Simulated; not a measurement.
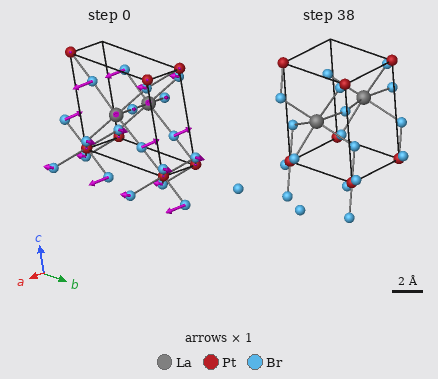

The structure of solid LaPtBr5 (built on the AlCrF5-71 type type) before (left) and after (right) a relaxation, at one scale. The purple arrows give the displacements (the part carried along by the change of the cell is left out), at their true length.

Style: ball-and-stick. Shown: the cell of the calculation, reduced to other axes, slightly off an axis. Lengths and directions refer to the drawn axes.

Case: shaken.

Level of theory: DFT, PBEsol, plane waves, PAW. Set-up: plane-wave cutoff 420 eV; k-point mesh 4 × 4 × 4; occupations fermi dirac; smearing width 0.05 eV; no spin polarisation; cell and atoms relaxed; force threshold 0.01 eV/Å; at most 120 steps.

Q: Describe what moved and what it gained.

A: A Br atom moves most relative to the cell: 1.48 Å along [3 −2 −1]. By element the largest moves are Br 1.48 Å, La 0.54 Å, Pt 0.12 Å. The drawn cell changes as follows: a 5.469 → 5.851 Å (+7.0 %), b 7.391 → 5.658 Å (−23.4 %), c 7.419 → 7.152 Å (−3.6 %), α 90.0° → 92.3°, β 68.5° → 85.1°, γ 68.3° → 79.8°; the volume changes by −9.5 %. Among the contacts that change: Br–La 5.804 → 3.242 Å, Br–Pt 3.103 → 4.481 Å, Br–Pt 3.213 → 4.539 Å, Br–Br 3.074 → 4.265 Å. New near contacts form, among them: Br–La (5.80 → 3.24 Å). Among the angles between lasting bonds that change: La–Br–Pt 179.5° → 118.9°, La–Br–Pt 171.5° → 116.9°, Br–La–Br 83.9° → 121.4°. The space group stays P1 (No. 1). The energy falls by 373 meV per atom in 31 accepted moves (38 points after the start). Largest force component: 1.8 eV/Å at the start, 0.00066 eV/Å at the end. Pressure: 0.36 GPa at the start and 0.01 GPa at the end. The line search rejected the trial steps at points 13, 24, 31, 33, 36 of the run, counted from 0. At 2 points the geometry stayed and the basis and grid were re-selected for the new cell (energy shift of 4.0 meV per atom at most each time). The run took 5.5 min on 4 threads of Arm Neoverse V2 (shared host), peak memory 0.76 GiB.
